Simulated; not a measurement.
# Thickness series of a HfN/AlN/TaN junction, part 8 of 8

Aim: the conductance of HfN/AlN/TaN junctions as the barrier thickens. The lower electrode is HfN rock salt(001), the upper one TaN rock salt(001); the barrier is AlN zinc blende(001) (N and N faces). In the first transport cell, after relaxation, the nearest pair of electrode and barrier is Hf–N at 2.28 Å, at a slant, at the lower face and Ta–N at 2.17 Å, at a slant, at the upper one. All share a net of side 3.203 Å, which strains the lower electrode by +0.0 %, the upper one by +2.5 % and the barrier by +2.9 %, against typed lattice constants near PBE's. The first steps treat the bulk electrodes alone.

PBE DFT, plane waves, PAW files (the session's first sound run).

So far, transmission at the energy nearest the Fermi level, one spin: step 5 (the open system: T(E)) 4.7e-5; step 6 (53 atoms, atomic planes in the barrier 5, gap between the …) 0.00331; step 7 (55 atoms, atomic planes in the barrier 7, gap between the …) 2.4e-4; step 9 (59 atoms, atomic planes in the barrier 11, gap between the …) 5.3e-6; step 10 (61 atoms, atomic planes in the barrier 13, gap between the …) 1.1e-6.

### Step 12. Conductance on a fine mesh, 67 atoms

Level of this step: PBE DFT, plane waves, PAW files; ballistic transmission by layer matching between semi-infinite leads.

System of this step: HfN/AlN/TaN. The cell holds 67 atoms: 34 N, 12 Hf, 9 Al and 12 Ta. Cell: a = 3.203 Å, b = 3.203 Å, c = 86.286 Å, α = 90.0°, β = 90.0°, γ = 90.0°. Regions: left electrode, 24 atoms (12 N and 12 Hf); barrier, 19 atoms (10 N and 9 Al); right electrode, 24 atoms (12 N and 12 Ta). Vacuum lies along c.

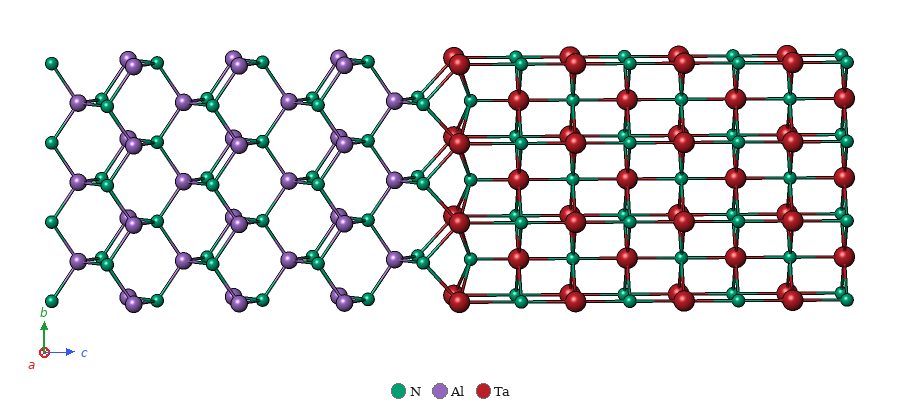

The cell of this step (nitrogen teal, hafnium orange, aluminium purple, tantalum red). Drawn is a stretch of 32 Å of the 72 Å that the atoms span along c, seen along the normal of the bc plane, with neighbouring cells across it.

Barrier layers are added or taken out in the middle, and the relaxed faces stay.

input.yaml

```yaml
crystal:
  lattice:
    - [3.203, 0.0, 0.0]
    - [0.0, 3.203, 0.0]
    - [0.0, 0.0, 86.286093653]
  atoms:
    - { symbol: "N", position: [0.5, 0.5, 0.0811254711] }
    - { symbol: Hf, position: [0.0, 0.0, 0.0811254711] }
    - { symbol: "N", position: [0.0, 0.0, 0.1075147298] }
    - { symbol: Hf, position: [0.5, 0.5, 0.1075147298] }
    - { symbol: "N", position: [0.5, 0.5, 0.1339039885] }
    - { symbol: Hf, position: [0.0, 0.0, 0.1339039885] }
    - { symbol: "N", position: [0.0, 0.0, 0.1602932472] }
    - { symbol: Hf, position: [0.5, 0.5, 0.1602932472] }
    - { symbol: "N", position: [0.5, 0.5, 0.1866825058] }
    - { symbol: Hf, position: [0.0, 0.0, 0.1866825058] }
    - { symbol: "N", position: [0.0, 0.0, 0.2130717645] }
    - { symbol: Hf, position: [0.5, 0.5, 0.2130717645] }
    - { symbol: "N", position: [0.5, 0.5, 0.2394610232] }
    - { symbol: Hf, position: [0.0, 0.0, 0.2394610232] }
    - { symbol: "N", position: [0.0, 0.0, 0.2658502819] }
    - { symbol: Hf, position: [0.5, 0.5, 0.2658502819] }
    - { symbol: "N", position: [0.5, 0.5, 0.2922395405] }
    - { symbol: Hf, position: [0.0, 0.0, 0.2922395405] }
    - { symbol: "N", position: [0.0, 0.0, 0.3186287992] }
    - { symbol: Hf, position: [0.5, 0.5, 0.3186287992] }
    - { symbol: "N", position: [0.5, 0.5, 0.3450180579] }
    - { symbol: Hf, position: [0.0, 0.0, 0.3450180579] }
    - { symbol: "N", position: [0.0, 0.0, 0.3694978387] }
    - { symbol: Hf, position: [0.5, 0.5, 0.3771994569] }
    - { symbol: "N", position: [0.5, 0.0, 0.3959858936] }
    - { symbol: Al, position: [0.5, 0.5, 0.4096155159] }
    - { symbol: "N", position: [0.0, 0.5, 0.4219178389] }
    - { symbol: Al, position: [0.0, 0.0, 0.4342902565] }
    - { symbol: "N", position: [0.5, 0.0, 0.4465641025] }
    - { symbol: Al, position: [0.5, 0.5, 0.458943078] }
    - { symbol: "N", position: [0.0, 0.5, 0.4712169239] }
    - { symbol: Al, position: [0.0, 0.0, 0.4835958994] }
    - { symbol: "N", position: [0.5, 0.0, 0.4958697454] }
    - { symbol: Al, position: [0.5, 0.5, 0.5082487209] }
    - { symbol: "N", position: [0.0, 0.5, 0.5205225668] }
    - { symbol: Al, position: [0.0, 0.0, 0.5329015423] }
    - { symbol: "N", position: [0.5, 0.0, 0.5451753883] }
    - { symbol: Al, position: [0.5, 0.5, 0.5575543638] }
    - { symbol: "N", position: [0.0, 0.5, 0.5698282097] }
    - { symbol: Al, position: [0.0, 0.0, 0.5822071852] }
    - { symbol: "N", position: [0.5, 0.0, 0.5945025101] }
    - { symbol: Al, position: [0.5, 0.5, 0.606969109] }
    - { symbol: "N", position: [0.0, 0.5, 0.6190414357] }
    - { symbol: "N", position: [0.5, 0.5, 0.6425361138] }
    - { symbol: Ta, position: [0.0, 0.0, 0.6359842432] }
    - { symbol: "N", position: [0.0, 0.0, 0.6649564233] }
    - { symbol: Ta, position: [0.5, 0.5, 0.6649564233] }
    - { symbol: "N", position: [0.5, 0.5, 0.6903482338] }
    - { symbol: Ta, position: [0.0, 0.0, 0.6903482338] }
    - { symbol: "N", position: [0.0, 0.0, 0.7157400444] }
    - { symbol: Ta, position: [0.5, 0.5, 0.7157400444] }
    - { symbol: "N", position: [0.5, 0.5, 0.7411318549] }
    - { symbol: Ta, position: [0.0, 0.0, 0.7411318549] }
    - { symbol: "N", position: [0.0, 0.0, 0.7665236655] }
    - { symbol: Ta, position: [0.5, 0.5, 0.7665236655] }
    - { symbol: "N", position: [0.5, 0.5, 0.7919154761] }
    - { symbol: Ta, position: [0.0, 0.0, 0.7919154761] }
    - { symbol: "N", position: [0.0, 0.0, 0.8173072866] }
    - { symbol: Ta, position: [0.5, 0.5, 0.8173072866] }
    - { symbol: "N", position: [0.5, 0.5, 0.8426990972] }
    - { symbol: Ta, position: [0.0, 0.0, 0.8426990972] }
    - { symbol: "N", position: [0.0, 0.0, 0.8680909077] }
    - { symbol: Ta, position: [0.5, 0.5, 0.8680909077] }
    - { symbol: "N", position: [0.5, 0.5, 0.8934827183] }
    - { symbol: Ta, position: [0.0, 0.0, 0.8934827183] }
    - { symbol: "N", position: [0.0, 0.0, 0.9188745289] }
    - { symbol: Ta, position: [0.5, 0.5, 0.9188745289] }
kpoints:
  mp_grid: { grid: [8, 8, 1] }
scf:
  occupations: { method: fermi_dirac, width: 0.1 }
  max_iter: 150
hamiltonian:
  xc: pbe
output:
  transmission:
    kmesh: [26, 26]
    e_range: [-0.26, 0.27]
    de: 0.0375
    leads: [[10, 12], [55, 57]]
```

The run is started by

```sh
$ dft run input.yaml --threads 8 --pin off --max-ram 24576MiB --backend cpu --events-out ev --progress --plain --runs-dir out
```

Numbers of over 12 decimals in the logs are rounded to 6 here.

Output:

```text
Engine: dft, aarch64-unknown-linux-gnu
Pseudopotentials: kind: paw
Pseudopotential: N, paw, valence charge 5, recommended cutoff 420 eV (normal), N.paw
Pseudopotential: Hf, paw, valence charge 26, recommended cutoff 420 eV (normal), Hf.paw
Pseudopotential: Al, paw, valence charge 3, recommended cutoff 420 eV (normal), Al.paw
Pseudopotential: Ta, paw, valence charge 13, recommended cutoff 420 eV (normal), Ta.paw
Functional definition: PBE
  parameter kappa = 0.804
  parameter beta = 0.066725
  exchange = pbe_x(kappa = kappa, mu = beta*pi^2/3)
  correlation = pbe_c(beta = beta)
Crystal: 67 atoms, lattice volume = 885.227 Å³
Basis set: ecut = 420 eV, 17345 PW (Γ)
Bands: 400, of which v1, the nominal top of the filled ones, is band 333 counted from 1 (332 counted from 0)
Symmetry: 4 space group operations
Space group: Pmm2 (ITA 25), of the structure as read, at distance tolerance 9.6e-5 Å
k-points: 25 of 64
Non-local potential: N, projectors of the file, l = 0: 2, l = 1: 2, l = 2: 1
Non-local potential: Hf, projectors of the file, l = 0: 3, l = 1: 2, l = 2: 2, l = 3: 3
Non-local potential: Al, projectors of the file, l = 0: 2, l = 1: 2, l = 2: 1
Non-local potential: Ta, projectors of the file, l = 0: 3, l = 1: 2, l = 2: 2, l = 3: 1
PAW form: soft (Blöchl's): semilocal exchange-correlation on the pseudo side does not see the compensation charge
PAW one-centre angular grid: N, 110 points (default); XC on 64 Gauss nodes
PAW one-centre angular grid: Hf, 590 points (default); XC on 64 Gauss nodes
PAW one-centre angular grid: Al, 110 points (default); XC on 64 Gauss nodes
PAW one-centre angular grid: Ta, 590 points (default); XC on 64 Gauss nodes
Initial density: superposition of atomic densities (neutral atoms: chi_scale 0, normalization atom), corrected by the library's trained network
Initial wavefunctions: pseudopotential atomic-orbital guess
Functional: x = pbe(κ = 0.804, μ = 0.219515), c = pbe(β = 0.066725)
SCF iter   1: F=—  HF=-325817.917898 eV  |F-HF|=—  |Δ(HF+E_count)|=         —  Δρ=1.01e-2  dr2=7.00e2  ethr=1.77e-3  ⟨swp⟩=8.1  Hψ=45827  notcnv=0  defer=179
preconditioner: auto → LDOS  [metal: Δε(μ)=0.038 eV  Ē_g=11.323 eV  σ=0.100 eV  W_gap=0.10  n_scr=258 (ndim 8)  ℏωp=27.1 eV  f_vac=0.127  D(μ)=19.26/eV (n_scr^D=90)  β→1.0]
SCF iter   2: F=—  HF=-325817.243588 eV  |F-HF|=—  |Δ(HF+E_count)|=   6.74e-1  Δρ=5.03e-3  dr2=6.88e1  ethr=1.77e-3  ⟨swp⟩=2.3  Hψ=12803  notcnv=0  defer=337
SCF iter   3: F=—  HF=-325817.089041 eV  |F-HF|=—  |Δ(HF+E_count)|=   1.55e-1  Δρ=1.31e-3  dr2=5.16e-1  ethr=1.77e-3  ⟨swp⟩=2.4  Hψ=17756  notcnv=0  defer=265
SCF iter   4: F=—  HF=-325817.093912 eV  |F-HF|=—  |Δ(HF+E_count)|=   4.87e-3  Δρ=1.24e-3  dr2=1.53e-1  ethr=7.76e-5  ⟨swp⟩=3.1  Hψ=18981  notcnv=0  defer=209
SCF iter   5: F=—  HF=-325817.073616 eV  |F-HF|=—  |Δ(HF+E_count)|=   2.03e-2  Δρ=3.05e-4  dr2=2.92e-2  ethr=2.29e-5  ⟨swp⟩=2.6  Hψ=14696  notcnv=0  defer=197
SCF iter   6: F=—  HF=-325817.073372 eV  |F-HF|=—  |Δ(HF+E_count)|=   2.45e-4  Δρ=1.78e-4  dr2=8.19e-3  ethr=4.38e-6  ⟨swp⟩=2.1  Hψ=13073  notcnv=0  defer=187
SCF iter   7: F=—  HF=-325817.073253 eV  |F-HF|=—  |Δ(HF+E_count)|=   1.18e-4  Δρ=8.01e-5  dr2=6.35e-4  ethr=1.23e-6  ⟨swp⟩=2.0  Hψ=12921  notcnv=0  defer=187
SCF iter   8: F=—  HF=-325817.073243 eV  |F-HF|=—  |Δ(HF+E_count)|=   1.06e-5  Δρ=3.98e-5  dr2=2.03e-4  ethr=9.56e-8  ⟨swp⟩=2.5  Hψ=15425  notcnv=0  defer=187
SCF iter   9: F=—  HF=-325817.073240 eV  |F-HF|=—  |Δ(HF+E_count)|=   2.36e-6  Δρ=2.30e-5  dr2=6.50e-5  ethr=3.05e-8  ⟨swp⟩=2.5  Hψ=14083  notcnv=0  defer=187
SCF iter  10: F=—  HF=-325817.073816 eV  |F-HF|=—  |Δ(HF+E_count)|=   5.76e-4  Δρ=1.34e-5  dr2=1.88e-5  ethr=9.78e-9  ⟨swp⟩=2.6  Hψ=13199  notcnv=0  defer=187
SCF iter  11: F=—  HF=-325817.073817 eV  |F-HF|=—  |Δ(HF+E_count)|=   2.09e-7  Δρ=8.49e-6  dr2=4.56e-6  ethr=2.83e-9  ⟨swp⟩=2.6  Hψ=13952  notcnv=0  defer=187
SCF iter  12: F=—  HF=-325817.073817 eV  |F-HF|=—  |Δ(HF+E_count)|=   2.46e-7  Δρ=4.81e-6  dr2=2.68e-6  ethr=6.86e-10  ⟨swp⟩=2.4  Hψ=14095  notcnv=0  defer=188
SCF iter  13: F=—  HF=-325817.073817 eV  |F-HF|=—  |Δ(HF+E_count)|=   3.32e-7  Δρ=4.79e-6  dr2=8.32e-7  ethr=4.04e-10  ⟨swp⟩=2.3  Hψ=14872  notcnv=0  defer=188
SCF iter  14: F=—  HF=-325817.073817 eV  |F-HF|=—  |Δ(HF+E_count)|=   3.88e-8  Δρ=1.55e-6  dr2=1.19e-7  ethr=1.25e-10  ⟨swp⟩=3.0  Hψ=16898  notcnv=0  defer=188
```

It took 5.7 min on 8 threads of Arm Neoverse V2, shared host; peak memory 14 GiB.

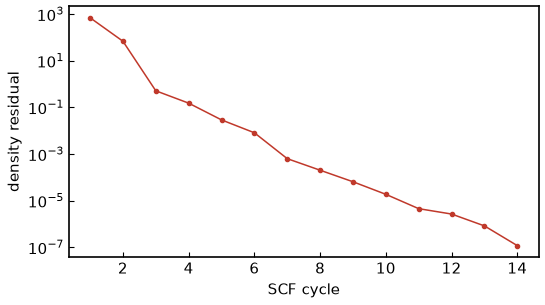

Residual by cycle in this run.

The run was cut off at its time limit.

After 14 cycles the residual stands at 1.2e-7.

### Step 13. Conductance on a fine mesh, 69 atoms

System of this step: HfN/AlN/TaN. The cell holds 69 atoms: 35 N, 12 Hf, 10 Al and 12 Ta. Its edges and angles: a = 3.203 Å, b = 3.203 Å, c = 88.413 Å, α = 90.0°, β = 90.0°, γ = 90.0°. Regions: left electrode, 24 atoms (12 N and 12 Hf); barrier, 21 atoms (11 N and 10 Al); right electrode, 24 atoms (12 N and 12 Ta). Vacuum lies along c.

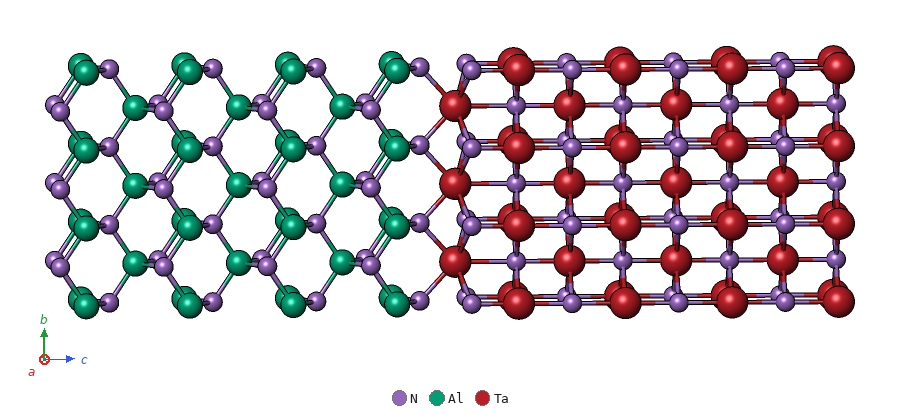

The cell of this step (nitrogen purple, hafnium orange, aluminium teal, tantalum red). Drawn is a stretch of 32 Å of the 74 Å that the atoms span along c, seen along the normal of the bc plane, with neighbouring cells across it.

Barrier layers are added or taken out in the middle, and the relaxed faces stay.

input.yaml

```yaml
crystal:
  lattice:
    - [3.203, 0.0, 0.0]
    - [0.0, 3.203, 0.0]
    - [0.0, 0.0, 88.4132893139]
  atoms:
    - { symbol: "N", position: [0.5, 0.5, 0.0791736181] }
    - { symbol: Hf, position: [0.0, 0.0, 0.0791736181] }
    - { symbol: "N", position: [0.0, 0.0, 0.1049279596] }
    - { symbol: Hf, position: [0.5, 0.5, 0.1049279596] }
    - { symbol: "N", position: [0.5, 0.5, 0.130682301] }
    - { symbol: Hf, position: [0.0, 0.0, 0.130682301] }
    - { symbol: "N", position: [0.0, 0.0, 0.1564366425] }
    - { symbol: Hf, position: [0.5, 0.5, 0.1564366425] }
    - { symbol: "N", position: [0.5, 0.5, 0.182190984] }
    - { symbol: Hf, position: [0.0, 0.0, 0.182190984] }
    - { symbol: "N", position: [0.0, 0.0, 0.2079453255] }
    - { symbol: Hf, position: [0.5, 0.5, 0.2079453255] }
    - { symbol: "N", position: [0.5, 0.5, 0.233699667] }
    - { symbol: Hf, position: [0.0, 0.0, 0.233699667] }
    - { symbol: "N", position: [0.0, 0.0, 0.2594540085] }
    - { symbol: Hf, position: [0.5, 0.5, 0.2594540085] }
    - { symbol: "N", position: [0.5, 0.5, 0.28520835] }
    - { symbol: Hf, position: [0.0, 0.0, 0.28520835] }
    - { symbol: "N", position: [0.0, 0.0, 0.3109626915] }
    - { symbol: Hf, position: [0.5, 0.5, 0.3109626915] }
    - { symbol: "N", position: [0.5, 0.5, 0.336717033] }
    - { symbol: Hf, position: [0.0, 0.0, 0.336717033] }
    - { symbol: "N", position: [0.0, 0.0, 0.3606078381] }
    - { symbol: Hf, position: [0.5, 0.5, 0.3681241578] }
    - { symbol: "N", position: [0.5, 0.0, 0.3864585988] }
    - { symbol: Al, position: [0.5, 0.5, 0.3997602967] }
    - { symbol: "N", position: [0.0, 0.5, 0.4117666297] }
    - { symbol: Al, position: [0.0, 0.0, 0.4238413709] }
    - { symbol: "N", position: [0.5, 0.0, 0.435819912] }
    - { symbol: Al, position: [0.5, 0.5, 0.4479010533] }
    - { symbol: "N", position: [0.0, 0.5, 0.4598795944] }
    - { symbol: Al, position: [0.0, 0.0, 0.4719607357] }
    - { symbol: "N", position: [0.5, 0.0, 0.4839392768] }
    - { symbol: Al, position: [0.5, 0.5, 0.4960204181] }
    - { symbol: "N", position: [0.0, 0.5, 0.5079989592] }
    - { symbol: Al, position: [0.0, 0.0, 0.5200801005] }
    - { symbol: "N", position: [0.5, 0.0, 0.5320586416] }
    - { symbol: Al, position: [0.5, 0.5, 0.5441397829] }
    - { symbol: "N", position: [0.0, 0.5, 0.556118324] }
    - { symbol: Al, position: [0.0, 0.0, 0.5681994653] }
    - { symbol: "N", position: [0.5, 0.0, 0.5801780064] }
    - { symbol: Al, position: [0.5, 0.5, 0.5922591477] }
    - { symbol: "N", position: [0.0, 0.5, 0.6042586509] }
    - { symbol: Al, position: [0.0, 0.0, 0.6164253074] }
    - { symbol: "N", position: [0.5, 0.0, 0.6282071778] }
    - { symbol: "N", position: [0.0, 0.0, 0.6511365813] }
    - { symbol: Ta, position: [0.5, 0.5, 0.6447423467] }
    - { symbol: "N", position: [0.5, 0.5, 0.6730174653] }
    - { symbol: Ta, position: [0.0, 0.0, 0.6730174653] }
    - { symbol: "N", position: [0.0, 0.0, 0.697798357] }
    - { symbol: Ta, position: [0.5, 0.5, 0.697798357] }
    - { symbol: "N", position: [0.5, 0.5, 0.7225792486] }
    - { symbol: Ta, position: [0.0, 0.0, 0.7225792486] }
    - { symbol: "N", position: [0.0, 0.0, 0.7473601403] }
    - { symbol: Ta, position: [0.5, 0.5, 0.7473601403] }
    - { symbol: "N", position: [0.5, 0.5, 0.772141032] }
    - { symbol: Ta, position: [0.0, 0.0, 0.772141032] }
    - { symbol: "N", position: [0.0, 0.0, 0.7969219236] }
    - { symbol: Ta, position: [0.5, 0.5, 0.7969219236] }
    - { symbol: "N", position: [0.5, 0.5, 0.8217028153] }
    - { symbol: Ta, position: [0.0, 0.0, 0.8217028153] }
    - { symbol: "N", position: [0.0, 0.0, 0.8464837069] }
    - { symbol: Ta, position: [0.5, 0.5, 0.8464837069] }
    - { symbol: "N", position: [0.5, 0.5, 0.8712645986] }
    - { symbol: Ta, position: [0.0, 0.0, 0.8712645986] }
    - { symbol: "N", position: [0.0, 0.0, 0.8960454903] }
    - { symbol: Ta, position: [0.5, 0.5, 0.8960454903] }
    - { symbol: "N", position: [0.5, 0.5, 0.9208263819] }
    - { symbol: Ta, position: [0.0, 0.0, 0.9208263819] }
kpoints:
  mp_grid: { grid: [8, 8, 1] }
scf:
  occupations: { method: fermi_dirac, width: 0.1 }
  max_iter: 150
hamiltonian:
  xc: pbe
output:
  transmission:
    kmesh: [26, 26]
    e_range: [-0.26, 0.27]
    de: 0.0375
    leads: [[10, 12], [57, 59]]
```

Output:

```text
Engine: dft, aarch64-unknown-linux-gnu
Pseudopotentials: kind: paw
Pseudopotential: N, paw, valence charge 5, recommended cutoff 420 eV (normal), N.paw
Pseudopotential: Hf, paw, valence charge 26, recommended cutoff 420 eV (normal), Hf.paw
Pseudopotential: Al, paw, valence charge 3, recommended cutoff 420 eV (normal), Al.paw
Pseudopotential: Ta, paw, valence charge 13, recommended cutoff 420 eV (normal), Ta.paw
Functional definition: PBE
  parameter kappa = 0.804
  parameter beta = 0.066725
  exchange = pbe_x(kappa = kappa, mu = beta*pi^2/3)
  correlation = pbe_c(beta = beta)
Crystal: 69 atoms, lattice volume = 907.050 Å³
Basis set: ecut = 420 eV, 17799 PW (Γ)
Bands: 406, of which v1, the nominal top of the filled ones, is band 337 counted from 1 (336 counted from 0)
Symmetry: 4 space group operations
Space group: Pmm2 (ITA 25), of the structure as read, at distance tolerance 9.7e-5 Å
k-points: 25 of 64
Non-local potential: N, projectors of the file, l = 0: 2, l = 1: 2, l = 2: 1
Non-local potential: Hf, projectors of the file, l = 0: 3, l = 1: 2, l = 2: 2, l = 3: 3
Non-local potential: Al, projectors of the file, l = 0: 2, l = 1: 2, l = 2: 1
Non-local potential: Ta, projectors of the file, l = 0: 3, l = 1: 2, l = 2: 2, l = 3: 1
PAW form: soft (Blöchl's): semilocal exchange-correlation on the pseudo side does not see the compensation charge
PAW one-centre angular grid: N, 110 points (default); XC on 64 Gauss nodes
PAW one-centre angular grid: Hf, 590 points (default); XC on 64 Gauss nodes
PAW one-centre angular grid: Al, 110 points (default); XC on 64 Gauss nodes
PAW one-centre angular grid: Ta, 590 points (default); XC on 64 Gauss nodes
Initial density: superposition of atomic densities (neutral atoms: chi_scale 0, normalization atom), corrected by the library's trained network
Initial wavefunctions: pseudopotential atomic-orbital guess
Functional: x = pbe(κ = 0.804, μ = 0.219515), c = pbe(β = 0.066725)
SCF iter   1: F=—  HF=-326742.125834 eV  |F-HF|=—  |Δ(HF+E_count)|=         —  Δρ=1.01e-2  dr2=7.43e2  ethr=1.77e-3  ⟨swp⟩=8.0  Hψ=45886  notcnv=0  defer=229
preconditioner: auto → LDOS  [metal: Δε(μ)=0.005 eV  Ē_g=11.329 eV  σ=0.100 eV  W_gap=0.01  n_scr=260 (ndim 8)  ℏωp=27.0 eV  f_vac=0.124  D(μ)=19.22/eV (n_scr^D=54)  β→1.0]
```

It took 77 s on 8 threads; peak memory 13 GiB.

The run was cut off at its time limit.

### Step 14. Fit against thickness

This step: Fit of the logarithm of the conductance against the barrier's thickness, from PBE DFT, plane waves, PAW files.

No new run: the logarithm is fitted against the thickness.

Numbers from this step:

| Item | Value |
| --- | --- |
| decay constant of the conductance | 0.94 Å⁻¹ |
| r.m.s. misfit of ln G | 0.24 |

From the end points alone, β = ln(1.95e+12 / 6.3e+08) / 8.51 Å = 8.04 / 8.51 Å = 0.94 Å⁻¹. One end point carries an error estimate of 45 %; a factor of 1.5 on it would move β by 0.04 Å⁻¹.

### Step 15. Results

```json
{
 "1/G at 8.05 Å gap": "0.513 Ω um²",
 "1/G at 16.6 Å gap": "1587 Ω um²",
 "decay constant β": "0.94 Å⁻¹"
}
```

What this shows: A fit of ln G against d gives β = 0.94 Å⁻¹, and step by step the slopes are 1.19, 0.71, 1.15 and 0.72 Å⁻¹. They differ by more than a fifth, so the fit is an average; how much of this is a real bend and how much error of the runs wasn't traced. At the Fermi level the layers of the barrier in the wide-window run (9 planes) hold from 0.0016 to 0.14 states an eV and atom. The program's largest error estimate on these conductances is 45 %, from the mesh across the current, in the run that gave 6.3e8 S/m². No spin-orbit coupling, phonons, disorder or image charges enter; the interfaces are ordered, one cell wide and lattice-matched by strain. Semilocal gaps are too small, which can bring a band edge of the barrier nearer to the Fermi level than it is.

[Logs are printed without paths, hosts, clocks, repeated set-up lines and the standing remarks that a program may print on its own settings, such as how far it seeks lower states.]

[Hosts, paths, dates, database ids (printed as entryN), source tags and the programs' standing remarks are cut or masked in the printed files.]
